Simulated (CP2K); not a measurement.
# PM6 run of GeH3Se (SMILES [GeH3][Se])

Aim: the energy change on altering one bond length of GeH3Se at PM6, from 2 runs. 

The results are computed with CP2K 2026.2.

3 further runs of the same task are left out: 2 that didn't finish, 1 set aside as unsound or not needed.

**1. The structure to begin with**

The species is GeH3Se (5 atoms), meant as a doublet with charge 0. As SMILES, `[GeH3][Se]`. Geometry: a GFN2-xTB relaxation, a rough one for these elements and not checked as a minimum.

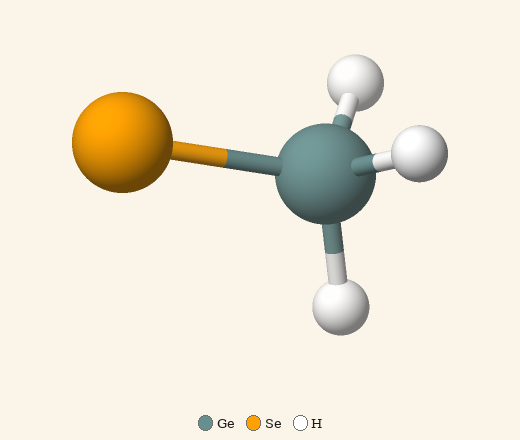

Viewed from a chosen angle; germanium teal, selenium orange, hydrogen white.

**2. Energy and gradient at PM6**

molecule.xyz

```xyz
5

Ge     0.100370     0.008740    -0.103220
Se    -1.496720    -0.132540     1.536920
H      0.128090     1.389170    -0.688620
H     -0.189680    -0.969060    -1.203780
H      1.457950    -0.296320     0.458700
```

gas.inp

```
&GLOBAL
    PROJECT gas
    RUN_TYPE ENERGY_FORCE
    PRINT_LEVEL MEDIUM
&END

&FORCE_EVAL
    METHOD QUICKSTEP
    &DFT
        MULTIPLICITY 2
        UKS T
        &QS
            METHOD PM6
            EPS_DEFAULT 1.0E-10
            &SE
                &COULOMB
                    CUTOFF [angstrom] 50
                    RC_RANGE [angstrom] 0
                &END
                &EXCHANGE
                    CUTOFF [angstrom] 50
                    RC_RANGE [angstrom] 0
                &END
            &END
        &END
        &POISSON
            PERIODIC NONE
            POISSON_SOLVER ANALYTIC
        &END
        &SCF
            SCF_GUESS ATOMIC
            EPS_SCF 1.0E-06
            MAX_SCF 40
            &OT
                MINIMIZER DIIS
                PRECONDITIONER FULL_SINGLE_INVERSE
            &END
            &OUTER_SCF
                EPS_SCF 1.0E-06
                MAX_SCF 10
            &END
        &END
        &PRINT
            &MOMENTS
                PERIODIC F
                REFERENCE COM
                MAX_MOMENT 1
            &END
            &MO_CUBES
                NLUMO 3
                NHOMO -1
                WRITE_CUBE F
            &END
            &HIRSHFELD OFF
            &END
        &END
    &END
    &SUBSYS
        &CELL
            ABC 15 14.4 14.7
            PERIODIC NONE
        &END
        &TOPOLOGY
            COORD_FILE_NAME molecule.xyz
            COORD_FILE_FORMAT XYZ
            &CENTER_COORDINATES
            &END
        &END
    &END
    &PRINT
        &FORCES ON
        &END
    &END
&END
```

Launch:

```
$ OMP_NUM_THREADS=1 cp2k.psmp gas.inp > gas.out
```

Standard output:

```text
CP2K| version string:                                       CP2K version 2026.2
[...]
 GLOBAL| Method name                                                        CP2K
[...]
 GLOBAL| Run type                                                   ENERGY_FORCE
[...]
                             - Atoms:                                          5
[...]
                             - Spherical basis functions:                     11
[...]
 Number of electrons:                                                          7
[...]
     1 OT DIIS     0.80E-01    0.0     0.19614312        -7.9364506986 -7.94E+00
[...]
    16 OT DIIS     0.80E-01    0.0     0.00000099        -9.6249845767 -1.09E-10
  *** SCF run converged in    16 steps ***
  Core-core repulsion energy [eV]:                            290.94262435403795
  Core Hamiltonian energy [eV]:                              -376.40762670465506
  Two-electron integral energy [eV]:                         -352.88829516015301
  Electronic energy [eV]:                                    -552.85177428473150
  Total energy [eV]:                                         -261.90914993069362
  Atomic reference energy [eV]:                               262.70166633578447
  Heat of formation [kcal/mol]:                                18.27586391515493
[...]
 SE_DIPOLE| Moment [Debye]         -0.73424048      -0.03919107       0.89761370
 SE_DIPOLE| Derivative [a.u.]       0.00000000       0.00000000       0.00000000
 *** WARNING in qs_scf_post_se.F:140 :: Printing of MO cube files not ***
 *** implemented for Semi-Empirical method.                           ***
 ENERGY| Total FORCE_EVAL ( QS ) energy [hartree]             -9.624984576816386
 FORCES| Atomic forces [hartree/bohr]
 FORCES|   Atom     x               y               z               |f|
 FORCES|      1  9.40029025E-03  1.06149956E-03 -6.84605635E-03   1.16773595E-02
 FORCES|      2 -1.64498112E-02 -1.67969613E-03  1.58283712E-02   2.28900634E-02
 FORCES|      3 -1.11357709E-03  1.37044069E-02 -5.35874147E-03   1.47569283E-02
 FORCES|      4 -4.44461778E-03 -9.70331219E-03 -9.70789031E-03   1.44274748E-02
 FORCES|      5  1.26077158E-02 -3.38289816E-03  6.08431697E-03   1.44019933E-02
 FORCES| Sum    -3.12250226E-17 -3.46944695E-17  2.08166817E-17
 FORCES| Total atomic force                                       5.11081450E-17
[...]
```

It took 1.1 s on 1 thread of Arm Neoverse V1, shared host.

**3. The distorted shape**

molecule.xyz

```xyz
5

Ge     0.103142     0.146796    -0.161766
Se    -1.493948     0.005516     1.478374
H      0.128090     1.389170    -0.688620
H     -0.186908    -0.831004    -1.262326
H      1.460722    -0.158264     0.400154
```

molecule.inp

```
&GLOBAL
    PROJECT molecule
    RUN_TYPE ENERGY_FORCE
    PRINT_LEVEL MEDIUM
&END

&FORCE_EVAL
    METHOD QS
    &DFT
        MULTIPLICITY 2
        UKS T
        &QS
            METHOD PM6
            EPS_DEFAULT 1.0E-10
            &SE
                &COULOMB
                    CUTOFF [angstrom] 50
                    RC_RANGE [angstrom] 0
                &END
                &EXCHANGE
                    CUTOFF [angstrom] 50
                    RC_RANGE [angstrom] 0
                &END
            &END
        &END
        &POISSON
            PERIODIC NONE
            POISSON_SOLVER ANALYTIC
        &END
        &SCF
            SCF_GUESS ATOMIC
            EPS_SCF 1.0E-06
            MAX_SCF 40
            &OT
                MINIMIZER DIIS
                PRECONDITIONER FULL_SINGLE_INVERSE
            &END
            &OUTER_SCF
                EPS_SCF 1.0E-06
                MAX_SCF 10
            &END
        &END
        &PRINT
            &MOMENTS
                PERIODIC F
                REFERENCE COM
                MAX_MOMENT 1
            &END
            &MO_CUBES
                NLUMO 3
                NHOMO -1
                WRITE_CUBE F
            &END
            &HIRSHFELD OFF
            &END
        &END
    &END
    &SUBSYS
        &CELL
            ABC 15 14.2 14.7
            PERIODIC NONE
        &END
        &TOPOLOGY
            COORD_FILE_NAME molecule.xyz
            COORD_FILE_FORMAT XYZ
            &CENTER_COORDINATES
            &END
        &END
    &END
    &PRINT
        &FORCES ON
        &END
    &END
&END
```

Launch:

```
$ OMP_NUM_THREADS=1 cp2k.psmp -i molecule.inp -o molecule.out
```

Standard output:

```text
CP2K| version string:                                       CP2K version 2026.2
[...]
 GLOBAL| Method name                                                        CP2K
[...]
 GLOBAL| Run type                                                   ENERGY_FORCE
[...]
                             - Atoms:                                          5
[...]
                             - Spherical basis functions:                     11
[...]
 Number of electrons:                                                          7
[...]
     1 OT DIIS     0.80E-01    0.0     0.19723448        -7.8827850218 -7.88E+00
[...]
    22 OT DIIS     0.80E-01    0.0     0.00000073        -9.6105194086 -6.26E-11
  *** SCF run converged in    22 steps ***
  Core-core repulsion energy [eV]:                            295.16176181909617
  Core Hamiltonian energy [eV]:                              -376.98136672469599
  Two-electron integral energy [eV]:                         -359.39185556455277
  Electronic energy [eV]:                                    -556.67729450697243
  Total energy [eV]:                                         -261.51553268787620
  Atomic reference energy [eV]:                               262.70166633578447
  Heat of formation [kcal/mol]:                                27.35289388977816
[...]
 SE_DIPOLE| Moment [Debye]         -0.77597632      -0.01856516       0.78308152
 SE_DIPOLE| Derivative [a.u.]       0.00000000       0.00000000       0.00000000
 *** WARNING in qs_scf_post_se.F:140 :: Printing of MO cube files not ***
 *** implemented for Semi-Empirical method.                           ***
 ENERGY| Total FORCE_EVAL ( QS ) energy [hartree]             -9.610519420101987
 FORCES| Atomic forces [hartree/bohr]
 FORCES|   Atom     x               y               z               |f|
 FORCES|      1  7.92990289E-03 -6.75164375E-02  1.96148543E-02   7.07537646E-02
 FORCES|      2 -1.80983124E-02 -2.09305181E-03  1.87332382E-02   2.61316664E-02
 FORCES|      3  1.31575999E-04  8.68732504E-02 -3.53029629E-02   9.37724807E-02
 FORCES|      4 -4.12960830E-03 -1.23586581E-02 -1.07339629E-02   1.68821815E-02
 FORCES|      5  1.41664418E-02 -4.90510298E-03  7.68883329E-03   1.68483313E-02
 FORCES| Sum     9.54097912E-17 -6.93889390E-18  6.24500451E-17
 FORCES| Total atomic force                                       1.14241781E-16
[...]
```

Wall time 2.7 s (1 thread of Arm Neoverse V1, shared host).

**4. What came out**

At PM6:

```
                                                          quantity          value
                                         first shape: total energy    -9.62498 Eh
                                        first shape: dipole moment         1.16 D
            first shape: heat of formation at this unrelaxed shape  18.3 kcal/mol
                             first shape: largest force on an atom     1.177 eV/Å
                                     distorted shape: total energy    -9.61052 Eh
                                    distorted shape: dipole moment         1.10 D
        distorted shape: heat of formation at this unrelaxed shape  27.4 kcal/mol
                         distorted shape: largest force on an atom     4.822 eV/Å
energy change with the Ge1–H3 bond shortened from 1.500 to 1.350 Å       0.394 eV
```

**Reading.** With the Ge1–H3 bond shortened from 1.500 to 1.350 Å the energy rises by 0.39 eV (38.0 kJ/mol). The first shape isn't relaxed at this level, so the change isn't measured from a minimum. The largest force (first shape) is 1.18 eV/Å: the shape isn't a stationary point for this species at this level.
